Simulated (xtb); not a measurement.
## C8H8CuN3: geometry relaxation (part 1 of 3)

- system: C8H8CuN3 (Cu(tzH)Ph)
- method: GFN1-xTB (xtb 6.7.1)

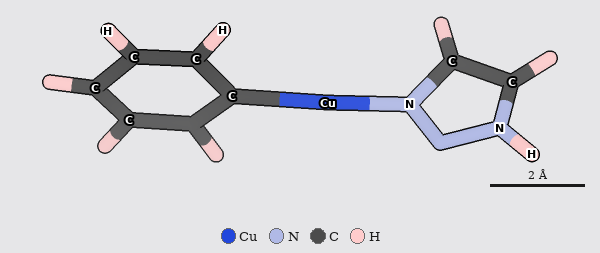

Figure 1. The structure as given in the input (stick view, seen at a tilt). Sticks mark near contacts.

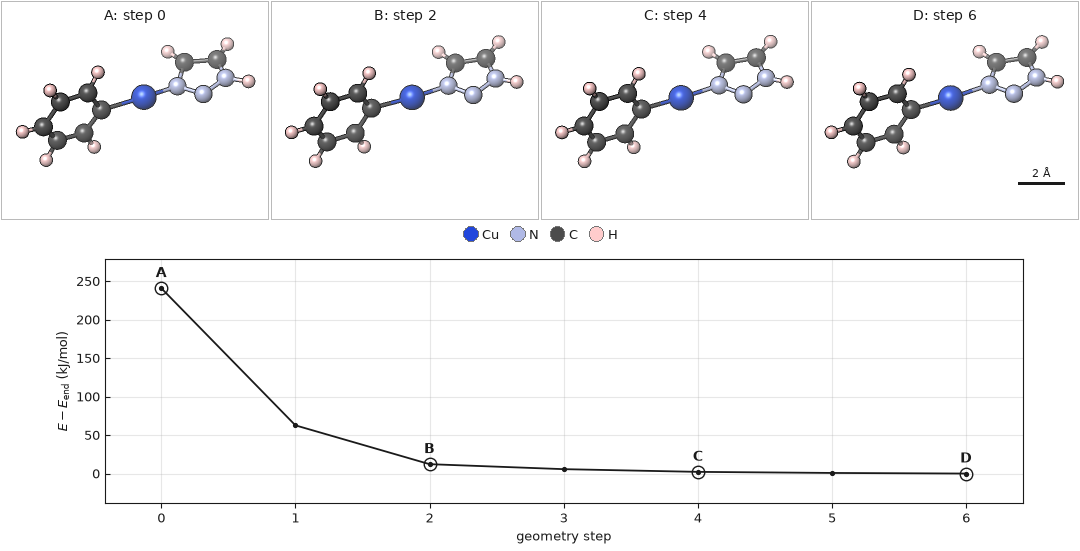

Figure 2. Frames of the relaxation (ball-and-stick view, seen at a tilt) above the curves, on which the letters mark them (steps are counted from 0).

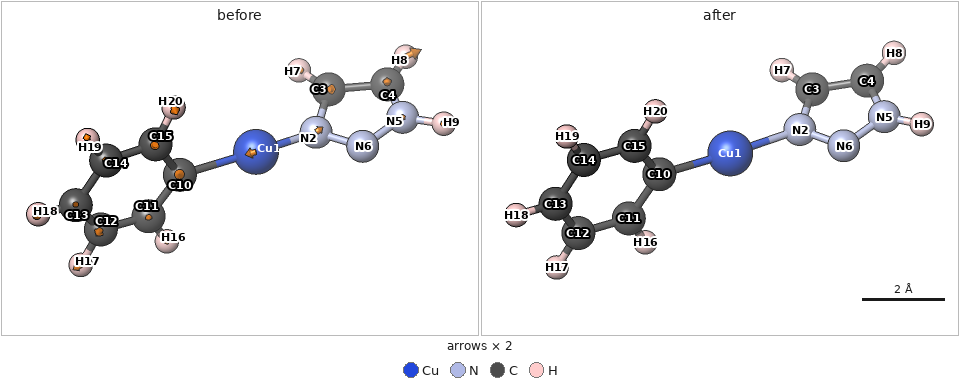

Figure 3. Before (left) and after (right) the relaxation, at one scale (ball-and-stick view, seen at a tilt). The orange arrows give the displacements, magnified 2 times. The atom that moves furthest after the best rigid fit is H8 (0.22 Å). By element the largest moves are H 0.22 Å, Cu 0.15 Å, C 0.14 Å, N 0.11 Å. Among the contacts that change: Cu1–N2 1.758 → 1.969 Å, C10–C15 1.609 → 1.408 Å, C4–N5 1.233 → 1.346 Å, C13–H18 0.981 → 1.084 Å. Among the angles that change: C3–C4–H8 119.8° → 132.6°, N5–C4–H8 134.2° → 123.2°, C11–C12–C13 129.6° → 120.0°. Over 6 geometry steps the energy falls by 240.9 kJ/mol. (Atoms are counted from 1 in the order of the input.)

The input and output of the run follow.

Input (geom.xyz):
```
20

Cu    -0.14582     0.12282     0.76089
N     -0.32144    -0.04124     2.50226
C     -0.01016    -1.02797     3.36209
C      0.10073    -0.40175     4.66141
N      0.01642     0.81166     4.46102
N     -0.20388     1.10247     3.20399
H     -0.06963    -2.08379     3.07924
H      0.26826    -0.95452     5.45650
H      0.10891     1.60340     5.19179
C     -0.15612     0.01683    -1.28866
C     -1.19029    -0.04113    -2.13974
C     -1.02920     0.03237    -3.49250
C      0.08654     0.11208    -4.20988
C      1.21636     0.15166    -3.37466
C      1.25348     0.20711    -2.03979
H     -2.17564    -0.03063    -1.65235
H     -2.01029    -0.04206    -4.02386
H      0.08552    -0.01311    -5.18323
H      2.13235     0.21896    -3.90736
H      2.11701     0.08412    -1.46572
```

File xtb.inp:
```
$chrg 0
$spin 0
$end
```

Command:
```bash
xtb geom.xyz --input xtb.inp --opt crude --gfn 1 --parallel 1 > xtb.out 2> xtb.err
```

Log:
```
* xtb version 6.7.1
   ID    Z sym.   atoms
    1   29 Cu     1
    2    7 N      2, 5, 6
    3    6 C      3, 4, 10-15
    4    1 H      7-9, 16-20

           -------------------------------------------------
          |                Calculation Setup                |
           -------------------------------------------------

          program call               : xtb geom.xyz --input xtb.inp --opt crude --gfn 1 --parallel 1
          coordinate file            : geom.xyz
          omp threads                :                     1

           -------------------------------------------------
          |                 G F N 1 - x T B                 |
           -------------------------------------------------

      * Hamiltonian:
        H0-scaling (s, p, d)           1.850000    2.250000    2.000000
        zeta-weighting                 0.000000
      * Dispersion:
        s8                             2.400000
        a1                             0.630000
        a2                             5.000000
        s9                             0.000000
      * Repulsion:
        kExp                           1.500000
        rExp                           1.000000
      * Coulomb:
        alpha                          2.000000
        third order                    atomic
        anisotropic                    false
      * Halogen bond correction:
        rad-scale                      1.300000
        damping                        0.440000

          ...................................................
          :                      SETUP                      :
          :.................................................:
          :  # basis functions                  70          :
          :  # atomic orbitals                  69          :
          :  # shells                           41          :
          :  # electrons                        66          :
          :  # halogen bonds                     0          :
          :  max. iterations                   250          :
          :  Hamiltonian                  GFN1-xTB          :
          :  restarted?                      false          :
          :  GBSA solvation                  false          :
          :  PC potential                    false          :
          :  electronic temp.          300.0000000     K    :
          :  accuracy                    1.0000000          :
          :  -> integral cutoff          0.2500000E+02      :
          :  -> integral neglect         0.1000000E-07      :
          :  -> SCF convergence          0.1000000E-05 Eh   :
          :  -> wf. convergence          0.2000000E-04 e    :
          :  Broyden damping             0.4000000          :
          :  net charge                          0          :
          :  unpaired electrons                  0          :
          ...................................................

 iter      E             dE          RMSdq      gap      omega  full diag
   1    -35.5475866 -0.355476E+02  0.996E+00    3.33       0.0  T
   2    -35.6228830 -0.752964E-01  0.595E+00    2.53       1.0  T
   3    -35.6198301  0.305293E-02  0.875E-01    1.47       1.0  T
   4    -35.6278955 -0.806538E-02  0.180E-01    1.47       1.0  T
   5    -35.6285813 -0.685875E-03  0.375E-02    1.65       1.0  T
   6    -35.6285990 -0.176673E-04  0.125E-02    1.68       1.8  T
   7    -35.6286004 -0.138323E-05  0.417E-03    1.69       5.4  T
   8    -35.6286005 -0.152522E-06  0.888E-04    1.69      25.2  T
   9    -35.6286005 -0.124939E-08  0.416E-04    1.69      53.8  T
  10    -35.6286005 -0.214648E-09  0.806E-05    1.69     277.3  T
  11    -35.6286005 -0.244142E-10  0.244E-05    1.69     915.3  T

   *** convergence criteria satisfied after 11 iterations ***

         #    Occupation            Energy/Eh            Energy/eV
      -------------------------------------------------------------
         1        2.0000           -0.8887207             -24.1833
       ...           ...                  ...                  ...
        27        2.0000           -0.4014991             -10.9253
        28        2.0000           -0.4008305             -10.9072
        29        2.0000           -0.4008022             -10.9064
        30        2.0000           -0.3965401             -10.7904
        31        2.0000           -0.3893448             -10.5946
        32        2.0000           -0.3785938             -10.3021
        33        2.0000           -0.3649245              -9.9301 (HOMO)
        34                         -0.3026602              -8.2358 (LUMO)
        35                         -0.2616856              -7.1208
        36                         -0.2314299              -6.2975
        37                         -0.1988943              -5.4122
        38                         -0.1825892              -4.9685
       ...                                ...                  ...
        69                          0.8363507              22.7583
      -------------------------------------------------------------
                  HL-Gap            0.0622643 Eh            1.6943 eV
             Fermi-level           -0.3337924 Eh           -9.0830 eV

 SCC (total)                   0 d,  0 h,  0 min,  0.028 sec
 SCC setup                      ...        0 min,  0.000 sec (  0.529%)
 Dispersion                     ...        0 min,  0.000 sec (  0.292%)
 classical contributions        ...        0 min,  0.000 sec (  0.113%)
 integral evaluation            ...        0 min,  0.006 sec ( 21.972%)
 iterations                     ...        0 min,  0.009 sec ( 31.081%)
 molecular gradient             ...        0 min,  0.013 sec ( 45.013%)
 printout                       ...        0 min,  0.000 sec (  0.959%)

         :::::::::::::::::::::::::::::::::::::::::::::::::::::
         ::                     SUMMARY                     ::
         :::::::::::::::::::::::::::::::::::::::::::::::::::::
         :: total energy             -35.119601722134 Eh    ::
         :: gradient norm              0.343649682135 Eh/a0 ::
         :: HOMO-LUMO gap              1.694297355290 eV    ::
         ::.................................................::
         :: SCC energy               -35.628600542695 Eh    ::
         :: -> electrostatic           0.027461801946 Eh    ::
         :: repulsion energy           0.518544233982 Eh    ::
         :: dispersion energy         -0.009545413420 Eh    ::
         :: halogen bond corr.         0.000000000000 Eh    ::
         :: add. restraining           0.000000000000 Eh    ::
         :: total charge               0.000000000000 e     ::
         :::::::::::::::::::::::::::::::::::::::::::::::::::::

      -----------------------------------------------------------
     |                   =====================                   |
     |                        A N C O P T                        |
     |                   =====================                   |
     |               Approximate Normal Coordinate               |
     |                Rational Function Optimizer                |
      -----------------------------------------------------------
      -----------------------------------------------------------
     |                   =====================                   |
     |                        A N C O P T                        |
     |                   =====================                   |
     |               Approximate Normal Coordinate               |
     |                Rational Function Optimizer                |
      -----------------------------------------------------------

          ...................................................
          :                      SETUP                      :
          :.................................................:
          :   optimization level             crude          :
          :   max. optcycles                   200          :
          :   ANC micro-cycles                  20          :
          :   degrees of freedom                54          :
          :.................................................:
          :   RF solver                   davidson          :
          :   write xtbopt.log                true          :
          :   linear?                        false          :
          :   energy convergence         0.5000000E-03 Eh   :
          :   grad. convergence          0.1000000E-01 Eh/α :
          :   maxmium RF displ.          1.0000000          :
          :   Hlow (freq-cutoff)         0.1000000E-01      :
          :   Hmax (freq-cutoff)         5.0000000          :
          :   S6 in model hess.         20.0000000          :
          ...................................................

generating ANC from exact Hessian ...
Using Lindh-Hessian (1995)
 Shifting diagonal of input Hessian by    9.7704566005339909E-003
 Lowest  eigenvalues of input Hessian
    0.000000    0.000000    0.000000    0.000000    0.000000    0.010000
    0.000000    0.010104    0.010653    0.013215    0.017441    0.024425
    0.025658    0.027590    0.034409    0.040630    0.045297    0.060475
 Highest eigenvalues
    1.904746    1.952682    2.111249    2.245853    2.304129    2.581101

........................................................................
.............................. CYCLE    1 ..............................
........................................................................

 iter      E             dE          RMSdq      gap      omega  full diag
   1    -35.6286005 -0.356286E+02  0.395E-06    1.69       0.0  T
   2    -35.6286005 -0.142109E-12  0.212E-06    1.69   10557.8  T
   3    -35.6286005 -0.177636E-12  0.117E-06    1.69   19061.1  T
     SCC iter.                  ...        0 min,  0.003 sec
     gradient                   ...        0 min,  0.012 sec
 * total energy  :   -35.1196017 Eh     change       -0.3019807E-11 Eh
   gradient norm :     0.3436495 Eh/α   predicted     0.0000000E+00 (-100.00%)
   displ. norm   :     0.3738748 α      lambda       -0.9697524E-01
   maximum displ.:     0.1209989 α      in ANC's #28, #25, #39, ...

........................................................................
.............................. CYCLE    2 ..............................
........................................................................
```

Run time: the xtb run behind this (20 atoms in its input) took 0.26 s of wall time on one thread of Intel Xeon at 2.7 GHz. The host was shared with other jobs, which can slow a run.
